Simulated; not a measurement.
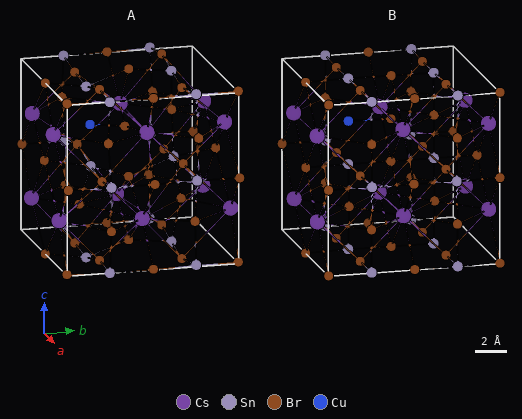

Two geometries of a defect cell of composition Cs8Sn8Br24Cu, drawn at one scale. One is the start of a relaxation, the other its converged end. The picture is a ball-and-stick view of the cell of the calculation (origin shifted), seen slightly off an axis.

All numbers below come from an electronic-structure code, DFT, PBEsol, PAW, plane waves. (plane-wave cutoff 420 eV; k-point mesh 1 × 1 × 1; mesh shifted by (0.25, 0.25, 0.25); collinear spin; atoms relaxed in a fixed cell; force threshold 0.03 eV/Å; at most 80 steps)

Question: Which one is relaxed?

Answer: Structure A is the relaxed one. The energy falls by 3.155 eV per cell of the calculation in 17 geometry steps. Largest force component: 2.4 eV/Å at the start, 0.021 eV/Å at the end. The atom that moves furthest is a Br atom (1.05 Å roughly along −c). By element the largest moves are Br 1.05 Å, Cs 0.77 Å, Sn 0.54 Å, Cu 0.32 Å. The cell stays as it was. Near-neighbour distances that change, for instance: Br–Cs 4.065 → 5.414 Å, Br–Cs 4.073 → 5.077 Å, Br–Cs 4.036 → 5.031 Å, Br–Cs 4.033 → 5.004 Å. Bonds break: Br–Cs (4.07 → 5.41 Å). Among the angles between lasting bonds that change: Sn–Br–Sn 178.8° → 139.0°, Br–Sn–Br 178.8° → 152.6°, Cs–Br–Cs 178.1° → 154.1°.

The PBEsol relaxation behind this (41 atoms in its input) took 40 s of wall time on one NVIDIA GB300 GPU, with 8 threads of Arm Neoverse V2. Launch command: `dft run in.yaml --threads 8 --pin off --max-ram 118750MiB --runs-dir r --events-out ev --progress --plain --backend cuda --devices 0,`. The host was shared with other jobs. The program was a development build.
